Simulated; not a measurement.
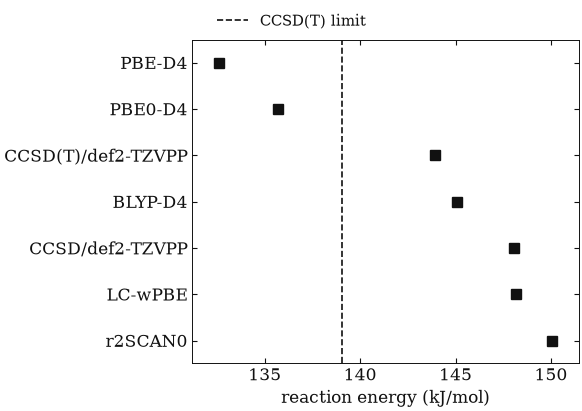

Electronic reaction energy of BH₂SF (FBS) + CH₅FSi (C[SiH2]F) → CH₆BFSSi (C[SiH](F)BS) + HF (F) (SMILES in brackets) at several levels (functionals in def2-TZVPP unless a basis is named), isolated molecules at PBE0-D4 triple-zeta geometries, minima by their frequencies, no zero-point or thermal terms. The line is frozen-core CCSD(T) at the basis limit (MP2 extrapolated from triple and quadruple zeta, plus CCSD(T) less MP2 in a smaller set). No dispersion term is added to LC-wPBE and r2SCAN0. The distance of CCSD(T)/def2-TZVPP and CCSD/def2-TZVPP to the limit includes basis error. The limit lies 4.9 kJ/mol from CCSD(T)/def2-TZVPP, so the line itself is uncertain by a part of that.

Question: What range do the values span, the line included?

Answer: From 132.6 kJ/mol (PBE-D4) to 150.1 kJ/mol (r2SCAN0).

Question: Which level comes closest to the line (CCSD(T) limit), and which misses most?

Answer: Closest PBE0-D4 (135.7 kJ/mol), against 139.1 kJ/mol; farthest r2SCAN0 (150.1 kJ/mol).

Known limits of this run: one conformer of each flexible molecule.
